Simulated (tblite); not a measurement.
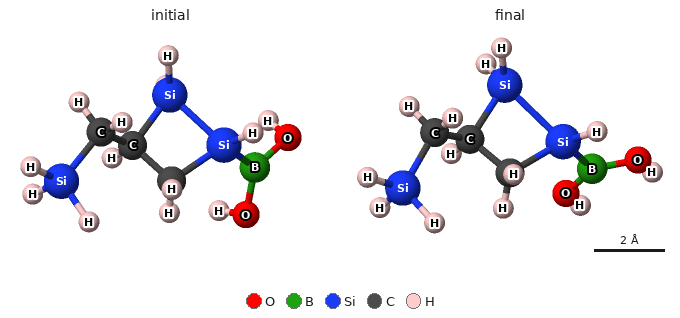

The structure of C₃H₁₃BO₂Si₃ before (left) and after (right) a relaxation, at one scale.

Style: ball-and-stick. Shown at a tilt.

Level of theory: GFN2-xTB geometry optimisation, gas phase in tblite 0.8.0. 

> Summarise the run.

An H atom moves most after the best rigid fit: 1.96 Å. By element the largest moves are H 1.96 Å, O 1.03 Å, Si 0.33 Å, C 0.25 Å, B 0.25 Å. Near-neighbour distances that change, for instance: Si–Si 2.173 → 2.339 Å, B–O 1.468 → 1.353 Å, C–Si 1.876 → 1.936 Å, H–O 0.998 → 0.960 Å. Bond angles that change, for instance: B–O–H 103.5° → 118.4°, H–Si–H 119.0° → 104.3°, Si–Si–H 113.4° → 126.7°. Among other motions, torsion angles change about B–O by about 90°, B–O by about 90°, B–Si by about 40°. After 160 geometry steps the energy has fallen by 206.0 kJ/mol.

Timing: the GFN2-xTB geometry optimisation behind this (22 atoms in its input) took 2.1 s of wall time on one thread of Intel Xeon Platinum 8488C, with a peak memory of 0.18 GiB. The host was shared with other jobs.
